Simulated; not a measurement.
## Run report: Ni₃Br, geometry relaxation (part 1 of 2)

- system: Ni₃Br (I4/mmm, 4 atoms in the cell)
- method: DFT PBE, scalar-relativistic, plane waves, PAW, spin-polarised

The structure was built on a prototype by a generator; it need not be a known phase. It belongs to a series of runs on one base structure; here: TiAl3 (D0_22) type (I4/mmm, No. 139). Figures and captions count atoms from 1; the log counts them from 0 in places.

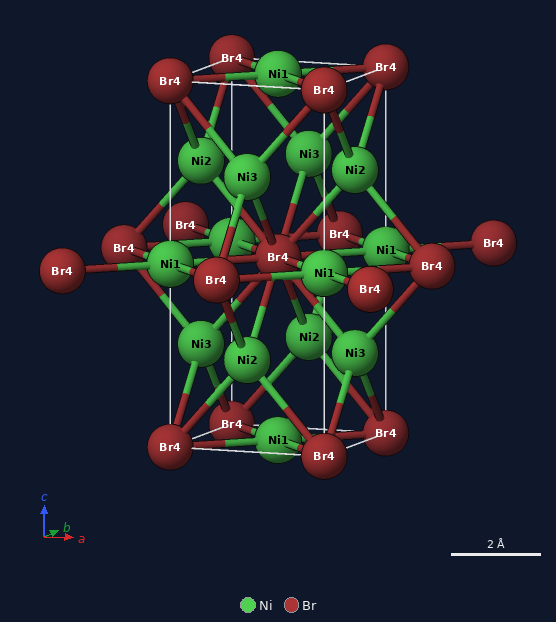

Fig. 1: The starting structure (ball-and-stick view of the cell 2 times as large as that of the calculation, set on its symmetry axes, seen slightly off an axis; bonded neighbours outside the cell are drawn too; atoms are numbered from 1 in the order of the input).

## Input
```yaml
crystal:
  lattice:
    - [-1.8769549181, 1.8769549181, 4.1926785184]
    - [1.8769549181, -1.8769549181, 4.1926785184]
    - [1.8769549181, 1.8769549181, -4.1926785184]
  atoms:
    - { symbol: Ni, position: [0.5, 0.5, 0.0], spin: 0.57 }
    - { symbol: Ni, position: [0.25, 0.75, 0.5], spin: 0.67 }
    - { symbol: Ni, position: [0.75, 0.25, 0.5], spin: 0.67 }
    - { symbol: Br, position: [0.0, 0.0, 0.0] }
basis:
  ecutwfc: 420
kpoints:
  mp_grid: { grid: [6, 6, 6] }
hamiltonian:
  xc: pbe
scf:
  occupations: { method: gaussian, width: 0.1 }
  lower_state_search: "off"
output:
  forces: true
  stress: true
  eigenvalues: true
  populations: true
magnetization:
  spin_polarized: true
relax:
  adjacent_minimum: "off"
  f_tol: 0.04
  max_steps: 70
  cell: { stress_tol: 0.4 }
```

Launch command:
```bash
dft run input.yaml --threads 1 --pin off --max-ram 2560MiB --backend cpu --events-out ev --progress --plain --runs-dir out
```

## Output
```
Engine: dft, x86_64-unknown-linux-gnu
Pseudopotentials: kind: paw
Pseudopotential: Ni, paw, valence charge 18, recommended cutoff 420 eV (normal), Ni.paw
Pseudopotential: Br, paw, valence charge 7, recommended cutoff 420 eV (normal), Br.paw
Functional definition: PBE
  parameter kappa = 0.804
  parameter beta = 0.06672455060314922
  exchange = pbe_x(kappa = kappa, mu = beta*pi^2/3)
  correlation = pbe_c(beta = beta)
Crystal: 4 atoms, lattice volume = 59.083 Å³
Basis set: ecut = 420 eV, 1179 PW (Γ), exchange–correlation on 72×72×72 points (8 copies of the dense FFT grid, shifted against one another)
Bands: 38, of which v1, the nominal top of the filled ones, is band 31 counted from 1 (30 counted from 0)
Symmetry: 16 space group operations
Space group: I4/mmm (ITA 139), of the structure as read, at distance tolerance 3.9e-5 Å
Magnetic group: BNS 139.531 (UNI 1191), of the structure as read, at distance tolerance 3.9e-5 Å
k-points: 30 of 216
Non-local potential: Ni, projectors of the file, l = 0: 3, l = 1: 2, l = 2: 3, l = 3: 1
Non-local potential: Br, projectors of the file, l = 0: 2, l = 1: 2, l = 2: 2
PAW form: soft (Blöchl's): semilocal exchange-correlation on the pseudo side does not see the compensation charge
PAW one-centre angular grid: Ni, 590 points (default); XC on 64 Gauss nodes
PAW one-centre angular grid: Br, 110 points (default); XC on 64 Gauss nodes
Initial density: superposition of atomic densities (chi_scale 0.1, normalization cell, long waves kept (reshape's long-wave potential 0.01 eV rms))
Starting moments: Σ|m| = 1.91 μB on 3 of 4 sites
Initial wavefunctions: pseudopotential atomic-orbital guess
Functional: x = pbe(κ = 0.804, μ = 0.2195149727645171), c = pbe(β = 0.06672455060314922)
SCF iter   1: F=—  HF=-20312.767470 eV  |F-HF|=—  |Δ(HF+E_count)|=         —  Δρ=2.53e-1 (↑1.46e-1 ↓2.53e-1)  dr2=8.25e1  dr2_m=1.72e0  M=0.269 μB ∫|m|=0.329 μB  β_m=0.30  ethr=3.10e-3  ⟨swp⟩=5.9  Hψ=7894  notcnv=0  defer=2
preconditioner: auto → Kerker (q_TF=auto, 2.743 Å⁻¹)  [metal: Δε(μ)=0.011 eV  Ē_g=9.147 eV  σ=0.100 eV  W_gap=0.06  n_scr=14 (ndim 8)  ℏωp=29.4 eV  f_vac=0.000  D(μ)=2.56/eV (n_scr^D=14)]
spin=Collinear: Kerker preconditioning applied to the charge; magnetization (m = ρ↑ − ρ↓) channel mixes plain (no charge-response kernel on spin).
SCF iter   2: F=—  HF=-20301.954573 eV  |F-HF|=—  |Δ(HF+E_count)|=    1.08e1  Δρ=3.66e-2 (↑3.66e-2 ↓3.50e-2)  dr2=5.56e0  dr2_m=8.99e-2  M=0.923 μB ∫|m|=0.994 μB  β_m=0.30  ethr=3.10e-3  ⟨swp⟩=3.9  Hψ=6000  notcnv=0  defer=148
SCF iter   3: F=—  HF=-20300.551055 eV  |F-HF|=—  |Δ(HF+E_count)|=    1.40e0  Δρ=3.32e-2 (↑2.20e-2 ↓3.32e-2)  dr2=3.95e0  dr2_m=4.61e-2  M=0.918 μB ∫|m|=1.008 μB  β_m=0.30  ethr=3.10e-3  ⟨swp⟩=2.5  Hψ=3991  notcnv=0  defer=115
SCF iter   4: F=—  HF=-20299.532316 eV  |F-HF|=—  |Δ(HF+E_count)|=    1.02e0  Δρ=4.65e-2 (↑2.00e-2 ↓4.65e-2)  dr2=1.90e0  dr2_m=1.33e-1  M=1.434 μB ∫|m|=1.499 μB  β_m=1.00  ethr=3.10e-3  ⟨swp⟩=3.0  Hψ=4301  notcnv=0  defer=114
SCF iter   5: F=—  HF=-20299.497649 eV  |F-HF|=—  |Δ(HF+E_count)|=   3.47e-2  Δρ=3.29e-2 (↑1.50e-2 ↓3.29e-2)  dr2=6.89e-1  dr2_m=9.07e-2  M=1.581 μB ∫|m|=1.681 μB  β_m=0.30  ethr=3.10e-3  ⟨swp⟩=2.3  Hψ=3041  notcnv=0  defer=102
SCF iter   6: F=—  HF=-20299.566677 eV  |F-HF|=—  |Δ(HF+E_count)|=   6.90e-2  Δρ=1.18e-2 (↑1.18e-2 ↓7.24e-3)  dr2=1.82e-1  dr2_m=5.46e-3  M=1.477 μB ∫|m|=1.608 μB  β_m=0.30  ethr=1.13e-3  ⟨swp⟩=2.0  Hψ=3330  notcnv=0  defer=102
SCF iter   7: F=—  HF=-20299.525467 eV  |F-HF|=—  |Δ(HF+E_count)|=   4.12e-2  Δρ=9.35e-3 (↑6.31e-3 ↓9.35e-3)  dr2=2.10e-2  dr2_m=2.89e-2  M=1.576 μB ∫|m|=1.709 μB  β_m=0.30  ethr=2.98e-4  ⟨swp⟩=2.8  Hψ=4336  notcnv=0  defer=103
SCF iter   8: F=—  HF=-20299.535587 eV  |F-HF|=—  |Δ(HF+E_count)|=   1.01e-2  Δρ=8.69e-3 (↑8.69e-3 ↓5.16e-3)  dr2=3.74e-2  dr2_m=1.14e-2  M=1.524 μB ∫|m|=1.677 μB  β_m=0.30  ethr=3.45e-5  ⟨swp⟩=2.0  Hψ=3063  notcnv=0  defer=103
SCF iter   9: F=—  HF=-20299.545359 eV  |F-HF|=—  |Δ(HF+E_count)|=   9.77e-3  Δρ=5.96e-3 (↑5.96e-3 ↓3.26e-3)  dr2=5.26e-3  dr2_m=1.04e-2  M=1.563 μB ∫|m|=1.721 μB  β_m=0.30  ethr=3.45e-5  ⟨swp⟩=2.0  Hψ=3327  notcnv=0  defer=103
SCF iter  10: F=—  HF=-20299.547878 eV  |F-HF|=—  |Δ(HF+E_count)|=   2.52e-3  Δρ=4.87e-3 (↑4.87e-3 ↓3.03e-3)  dr2=2.17e-3  dr2_m=8.11e-3  M=1.580 μB ∫|m|=1.745 μB  β_m=0.30  ethr=8.63e-6  ⟨swp⟩=1.0  Hψ=2177  notcnv=0  defer=103
SCF iter  11: F=—  HF=-20299.549015 eV  |F-HF|=—  |Δ(HF+E_count)|=   1.14e-3  Δρ=3.74e-3 (↑3.62e-3 ↓3.74e-3)  dr2=7.70e-5  dr2_m=7.30e-3  M=1.602 μB ∫|m|=1.772 μB  β_m=1.00  ethr=3.56e-6  ⟨swp⟩=1.5  Hψ=2385  notcnv=0  defer=103
SCF iter  12: F=—  HF=-20299.548181 eV  |F-HF|=—  |Δ(HF+E_count)|=   8.34e-4  Δρ=1.65e-3 (↑5.81e-4 ↓1.65e-3)  dr2=4.64e-4  dr2_m=6.57e-4  M=1.623 μB ∫|m|=1.804 μB  β_m=1.00  ethr=1.26e-7  ⟨swp⟩=2.1  Hψ=4056  notcnv=0  defer=103
SCF iter  13: F=—  HF=-20299.549094 eV  |F-HF|=—  |Δ(HF+E_count)|=   9.13e-4  Δρ=1.25e-3 (↑2.90e-4 ↓1.25e-3)  dr2=5.32e-4  dr2_m=2.62e-4  M=1.637 μB ∫|m|=1.824 μB  β_m=0.30  ethr=1.26e-7  ⟨swp⟩=2.0  Hψ=3299  notcnv=0  defer=103
Mixer restart at iter 13: flushing history
spin-set hold released at iteration 13 (site moments contracting): the magnetisation degrees of freedom join the quasi-Newton model from the next iteration; the mixer history was flushed
SCF iter  14: F=—  HF=-20299.550514 eV  |F-HF|=—  |Δ(HF+E_count)|=   1.42e-3  Δρ=1.23e-3 (↑6.53e-4 ↓1.23e-3)  dr2=3.01e-4  dr2_m=4.31e-4  M=1.644 μB ∫|m|=1.834 μB  β_m=0.65  ethr=1.26e-7  ⟨swp⟩=2.0  Hψ=4063  notcnv=0  defer=103
SCF iter  15: F=—  HF=-20299.553559 eV  |F-HF|=—  |Δ(HF+E_count)|=   3.04e-3  Δρ=6.59e-3 (↑2.90e-3 ↓6.59e-3)  dr2=4.03e-2  dr2_m=3.43e-3  M=1.683 μB ∫|m|=1.879 μB  β_m=0.14  ethr=1.26e-7  ⟨swp⟩=2.6  Hψ=4435  notcnv=0  defer=103  recentre
SCF iter  16: F=—  HF=-20299.551513 eV  |F-HF|=—  |Δ(HF+E_count)|=   2.05e-3  Δρ=1.55e-3 (↑6.03e-4 ↓1.55e-3)  dr2=5.82e-4  dr2_m=5.68e-4  M=1.659 μB ∫|m|=1.853 μB  β_m=0.21  ethr=1.26e-7  ⟨swp⟩=2.6  Hψ=4363  notcnv=0  defer=101
SCF iter  17: F=—  HF=-20299.552364 eV  |F-HF|=—  |Δ(HF+E_count)|=   8.51e-4  Δρ=1.15e-3 (↑1.15e-3 ↓7.83e-4)  dr2=7.03e-5  dr2_m=4.86e-4  M=1.683 μB ∫|m|=1.886 μB  β_m=0.41  ethr=1.26e-7  ⟨swp⟩=2.1  Hψ=4015  notcnv=0  defer=101
SCF iter  18: F=—  HF=-20299.552501 eV  |F-HF|=—  |Δ(HF+E_count)|=   1.38e-4  Δρ=8.38e-4 (↑1.69e-4 ↓8.38e-4)  dr2=2.59e-4  dr2_m=1.34e-4  M=1.704 μB ∫|m|=1.913 μB  β_m=0.70  ethr=1.15e-7  ⟨swp⟩=2.1  Hψ=3580  notcnv=0  defer=101
SCF iter  19: F=—  HF=-20299.552531 eV  |F-HF|=—  |Δ(HF+E_count)|=   2.97e-5  Δρ=9.81e-4 (↑4.26e-5 ↓9.81e-4)  dr2=5.51e-4  dr2_m=1.22e-4  M=1.708 μB ∫|m|=1.919 μB  β_m=0.85  ethr=1.15e-7  ⟨swp⟩=1.5  Hψ=2229  notcnv=0  defer=101
SCF iter  20: F=—  HF=-20299.552535 eV  |F-HF|=—  |Δ(HF+E_count)|=   4.33e-6  Δρ=2.11e-4 (↑1.35e-4 ↓2.11e-4)  dr2=4.12e-5  dr2_m=2.21e-6  M=1.721 μB ∫|m|=1.933 μB  β_m=0.89  ethr=1.15e-7  ⟨swp⟩=2.0  Hψ=3116  notcnv=0  defer=101
SCF iter  21: F=—  HF=-20299.552531 eV  |F-HF|=—  |Δ(HF+E_count)|=   4.86e-6  Δρ=3.10e-5 (↑7.48e-6 ↓3.10e-5)  dr2=3.54e-7  dr2_m=1.11e-7  M=1.720 μB ∫|m|=1.932 μB  β_m=0.81  ethr=6.75e-8  ⟨swp⟩=2.1  Hψ=2738  notcnv=0  defer=101
SCF iter  22: F=—  HF=-20299.552531 eV  |F-HF|=—  |Δ(HF+E_count)|=   1.46e-7  Δρ=3.41e-5 (↑1.02e-5 ↓3.41e-5)  dr2=7.86e-7  dr2_m=8.35e-8  M=1.720 μB ∫|m|=1.932 μB  β_m=0.81  ethr=5.81e-10  ⟨swp⟩=2.1  Hψ=3733  notcnv=0  defer=101
SCF iter  23: F=—  HF=-20299.552531 eV  |F-HF|=—  |Δ(HF+E_count)|=   4.50e-8  Δρ=1.18e-5 (↑5.43e-6 ↓1.18e-5)  dr2=1.08e-7  dr2_m=6.85e-9  M=1.720 μB ∫|m|=1.932 μB  β_m=0.90  ethr=5.81e-10  ⟨swp⟩=1.7  Hψ=2524  notcnv=0  defer=101
SCF iter  24: F=-20299.552531 eV  HF=-20299.552531 eV  |F-HF|=9.50e-9  |Δ(HF+E_count)|=   7.77e-9  Δρ=3.44e-6 (↑1.38e-6 ↓3.44e-6)  dr2=1.03e-8  dr2_m=9.10e-10  M=1.720 μB ∫|m|=1.932 μB  ethr=1.64e-10  ⟨swp⟩=10.6  Hψ=9274  notcnv=0
SCF 1 converged in 24 iterations: F = -20299.552531 eV  dr2 = 1.03e-8
  greatest PAW one-centre occupation: 1.002 electrons in one spin orbital (limit 2), on the Ni atom at site 0 (counted from 0), in its partial waves of l = 1
relax step   1: F+E_penalty+E_count = -20299.55253071 eV  Δ(F+E_penalty+E_count) = +0.000e0 eV  max|allowed force component| = 1.041e-17 eV/Å  Δτ_max = 0.0000 Å  P = -9.306 GPa  Ω = 59.083 Å³  (24 SCF iters, dr2 threshold 1.00e-7 eV, accepted)
Crystal: 4 atoms, lattice volume = 53.769 Å³
Basis set: ecut = 420 eV, 1049 PW (Γ), exchange–correlation on 72×72×72 points (8 copies of the dense FFT grid, shifted against one another)
Initial density: handed on by an earlier stage of this run
Starting moments: Σ|m| = 1.91 μB on 3 of 4 sites; this step starts from the density that it was given
Initial wavefunctions: those handed on with the density
iter 1 solved again at ethr=8.60e-4 eV; its pass at ethr=3.10e-3 eV (dr2=5.25e-1 eV) is discarded
SCF iter   1: F=—  HF=-20299.854424 eV  |F-HF|=—  |Δ(HF+E_count)|=         —  Δρ=2.71e-2 (↑6.79e-3 ↓2.71e-2)  dr2=5.25e-1  dr2_m=8.86e-2  M=1.349 μB ∫|m|=1.583 μB  β_m=0.30  ethr=8.60e-4  ⟨swp⟩=1.1  Hψ=12023  notcnv=0
preconditioner: auto → Kerker (q_TF=auto, 2.786 Å⁻¹)  [metal: Δε(μ)=0.006 eV  Ē_g=7.894 eV  σ=0.100 eV  W_gap=0.04  n_scr=14 (ndim 8)  ℏωp=30.8 eV  f_vac=0.000  D(μ)=5.75/eV (n_scr^D=76)]
spin=Collinear: Kerker preconditioning applied to the charge; magnetization (m = ρ↑ − ρ↓) channel mixes plain (no charge-response kernel on spin).
SCF iter   2: F=—  HF=-20299.796493 eV  |F-HF|=—  |Δ(HF+E_count)|=   5.79e-2  Δρ=9.41e-3 (↑9.41e-3 ↓5.38e-3)  dr2=8.03e-2  dr2_m=1.36e-2  M=1.482 μB ∫|m|=1.685 μB  β_m=0.32  ethr=8.60e-4  ⟨swp⟩=3.3  Hψ=3643  notcnv=0
SCF iter   3: F=—  HF=-20299.783447 eV  |F-HF|=—  |Δ(HF+E_count)|=   1.30e-2  Δρ=6.83e-3 (↑5.48e-3 ↓6.83e-3)  dr2=6.24e-2  dr2_m=1.25e-2  M=1.435 μB ∫|m|=1.645 μB  β_m=0.47  ethr=1.32e-4  ⟨swp⟩=2.5  Hψ=4042  notcnv=0  defer=44
SCF iter   4: F=—  HF=-20299.789606 eV  |F-HF|=—  |Δ(HF+E_count)|=   6.16e-3  Δρ=2.14e-2 (↑8.30e-3 ↓2.14e-2)  dr2=3.89e-1  dr2_m=2.15e-2  M=1.448 μB ∫|m|=1.651 μB  β_m=0.21  ethr=1.02e-4  ⟨swp⟩=2.0  Hψ=3521  notcnv=0  defer=44  recentre
SCF iter   5: F=—  HF=-20299.771893 eV  |F-HF|=—  |Δ(HF+E_count)|=   1.77e-2  Δρ=2.95e-3 (↑2.95e-3 ↓1.63e-3)  dr2=7.14e-3  dr2_m=1.00e-3  M=1.443 μB ∫|m|=1.645 μB  β_m=0.53  ethr=1.02e-4  ⟨swp⟩=2.0  Hψ=3422  notcnv=0  defer=81
SCF iter   6: F=—  HF=-20299.770937 eV  |F-HF|=—  |Δ(HF+E_count)|=   9.57e-4  Δρ=2.06e-3 (↑4.47e-4 ↓2.06e-3)  dr2=2.87e-3  dr2_m=3.42e-4  M=1.426 μB ∫|m|=1.624 μB  β_m=0.72  ethr=1.17e-5  ⟨swp⟩=2.0  Hψ=3470  notcnv=0  defer=101
SCF iter   7: F=—  HF=-20299.770875 eV  |F-HF|=—  |Δ(HF+E_count)|=   6.12e-5  Δρ=6.65e-4 (↑2.24e-4 ↓6.65e-4)  dr2=2.08e-4  dr2_m=4.29e-5  M=1.420 μB ∫|m|=1.618 μB  β_m=0.86  ethr=4.70e-6  ⟨swp⟩=1.0  Hψ=2175  notcnv=0  defer=101
SCF iter   8: F=—  HF=-20299.770878 eV  |F-HF|=—  |Δ(HF+E_count)|=   2.75e-6  Δρ=2.51e-4 (↑6.59e-5 ↓2.51e-4)  dr2=2.33e-5  dr2_m=8.98e-6  M=1.418 μB ∫|m|=1.615 μB  β_m=0.90  ethr=3.41e-7  ⟨swp⟩=2.1  Hψ=3193  notcnv=0  defer=101
SCF iter   9: F=—  HF=-20299.770879 eV  |F-HF|=—  |Δ(HF+E_count)|=   8.62e-7  Δρ=2.11e-4 (↑6.82e-5 ↓2.11e-4)  dr2=3.43e-5  dr2_m=2.83e-6  M=1.418 μB ∫|m|=1.615 μB  β_m=0.90  ethr=3.82e-8  ⟨swp⟩=2.0  Hψ=3305  notcnv=0  defer=101
SCF iter  10: F=—  HF=-20299.770878 eV  |F-HF|=—  |Δ(HF+E_count)|=   1.51e-6  Δρ=5.47e-5 (↑1.85e-5 ↓5.47e-5)  dr2=2.13e-6  dr2_m=2.56e-7  M=1.418 μB ∫|m|=1.614 μB  β_m=0.93  ethr=3.82e-8  ⟨swp⟩=1.0  Hψ=2173  notcnv=0  defer=101
SCF iter  11: F=—  HF=-20299.770878 eV  |F-HF|=—  |Δ(HF+E_count)|=   5.52e-8  Δρ=5.05e-5 (↑1.84e-5 ↓5.05e-5)  dr2=1.67e-6  dr2_m=1.53e-7  M=1.417 μB ∫|m|=1.614 μB  β_m=0.83  ethr=3.50e-9  ⟨swp⟩=2.1  Hψ=3256  notcnv=0  defer=101
iter 12 did not close the SCF: its close was put off for a magnetic moment that had not settled (scf_convergence_deferred on its scf_iter line)
SCF iter  12: F=-20299.770877 eV  HF=-20299.770877 eV  |F-HF|=3.45e-7  |Δ(HF+E_count)|=   1.36e-7  Δρ=2.24e-5 (↑8.45e-6 ↓2.24e-5)  dr2=3.78e-7  dr2_m=3.52e-8  M=1.417 μB ∫|m|=1.614 μB  β_m=0.91  ethr=6.56e-10  ⟨swp⟩=8.9  Hψ=10112  notcnv=0
SCF iter  13: F=-20299.770877 eV  HF=-20299.770877 eV  |F-HF|=6.79e-8  |Δ(HF+E_count)|=   1.32e-8  Δρ=9.82e-6 (↑3.92e-6 ↓9.82e-6)  dr2=7.67e-8  dr2_m=5.16e-9  M=1.417 μB ∫|m|=1.614 μB  ethr=6.19e-10  ⟨swp⟩=3.0  Hψ=7571  notcnv=0
SCF 2 converged in 13 iterations: F = -20299.770877 eV  dr2 = 7.67e-8
[... from here on the iterations of each SCF are left out, up to the last one ...]
relax step   2: F+E_penalty+E_count = -20299.77087735 eV  Δ(F+E_penalty+E_count) = -2.183e-1 eV  max|allowed force component| = 4.163e-17 eV/Å  Δτ_max = 0.0000 Å  P = -2.254 GPa  Ω = 53.769 Å³  energy of the carried Pulay correction = +1.560e-3 eV  (13 SCF iters, dr2 threshold 4.00e-7 eV, accepted)
Crystal: 4 atoms, lattice volume = 52.025 Å³
Basis set: ecut = 420 eV, 1017 PW (Γ), exchange–correlation on 72×72×72 points (8 copies of the dense FFT grid, shifted against one another)
preconditioner: auto → Kerker (q_TF=auto, 2.802 Å⁻¹)  [metal: Δε(μ)=0.003 eV  Ē_g=8.038 eV  σ=0.100 eV  W_gap=0.02  n_scr=14 (ndim 8)  ℏωp=31.3 eV  f_vac=0.000  D(μ)=6.04/eV (n_scr^D=92)]
spin=Collinear: Kerker preconditioning applied to the charge; magnetization (m = ρ↑ − ρ↓) channel mixes plain (no charge-response kernel on spin).
SCF 3 converged in 12 iterations: F = -20299.784534 eV  dr2 = 1.63e-7
relax step   3: F+E_penalty+E_count = -20299.78453447 eV  Δ(F+E_penalty+E_count) = -1.366e-2 eV  max|allowed force component| = 1.388e-17 eV/Å  Δτ_max = 0.0000 Å  P = +1.191 GPa  Ω = 52.025 Å³  energy of the carried Pulay correction = +2.107e-3 eV  (12 SCF iters, dr2 threshold 4.00e-7 eV, accepted)
Crystal: 4 atoms, lattice volume = 52.333 Å³
Basis set: ecut = 420 eV, 1033 PW (Γ), exchange–correlation on 72×72×72 points (8 copies of the dense FFT grid, shifted against one another)
preconditioner: auto → Kerker (q_TF=auto, 2.799 Å⁻¹)  [metal: Δε(μ)=0.006 eV  Ē_g=7.975 eV  σ=0.100 eV  W_gap=0.03  n_scr=14 (ndim 8)  ℏωp=31.2 eV  f_vac=0.000  D(μ)=6.53/eV (n_scr^D=100)]
spin=Collinear: Kerker preconditioning applied to the charge; magnetization (m = ρ↑ − ρ↓) channel mixes plain (no charge-response kernel on spin).
SCF 4 converged in 10 iterations: F = -20299.787188 eV  dr2 = 2.77e-8
relax step   4: F+E_penalty+E_count = -20299.78718754 eV  Δ(F+E_penalty+E_count) = -2.653e-3 eV  max|allowed force component| = 1.388e-17 eV/Å  Δτ_max = 0.0000 Å  P = +0.491 GPa  Ω = 52.333 Å³  energy of the carried Pulay correction = +2.012e-3 eV  (10 SCF iters, dr2 threshold 4.00e-7 eV, accepted)
Crystal: 4 atoms, lattice volume = 52.541 Å³
preconditioner: auto → Kerker (q_TF=auto, 2.797 Å⁻¹)  [metal: Δε(μ)=0.004 eV  Ē_g=7.973 eV  σ=0.100 eV  W_gap=0.02  n_scr=14 (ndim 8)  ℏωp=31.2 eV  f_vac=0.000  D(μ)=6.82/eV (n_scr^D=104)]
spin=Collinear: Kerker preconditioning applied to the charge; magnetization (m = ρ↑ − ρ↓) channel mixes plain (no charge-response kernel on spin).
SCF 5 converged in 10 iterations: F = -20299.788102 eV  dr2 = 1.31e-7
relax step   5: F+E_penalty+E_count = -20299.78810168 eV  Δ(F+E_penalty+E_count) = -9.141e-4 eV  max|allowed force component| = 4.337e-17 eV/Å  Δτ_max = 0.0000 Å  P = +0.039 GPa  Ω = 52.541 Å³  energy of the carried Pulay correction = +1.950e-3 eV  (10 SCF iters, dr2 threshold 4.00e-7 eV, accepted)
Basis set: ecut = 420 eV, 1033 PW (Γ), exchange–correlation on 64×64×64 points (8 copies of the dense FFT grid, shifted against one another)
Initial wavefunctions: pseudopotential atomic-orbital guess (no wavefunctions were taken with the density)
iter 1 solved again at ethr=1.97e-7 eV; its pass at ethr=3.10e-3 eV (dr2=1.20e-4 eV) is discarded
```

Cost: the PBE cell relaxation behind this (4 atoms in its input) took 87 s of wall time on one thread of Intel Xeon Platinum 8259CL (Skylake/Cascade Lake), with a peak memory of 0.5 GiB. The host was shared with other jobs. The program was a development build.
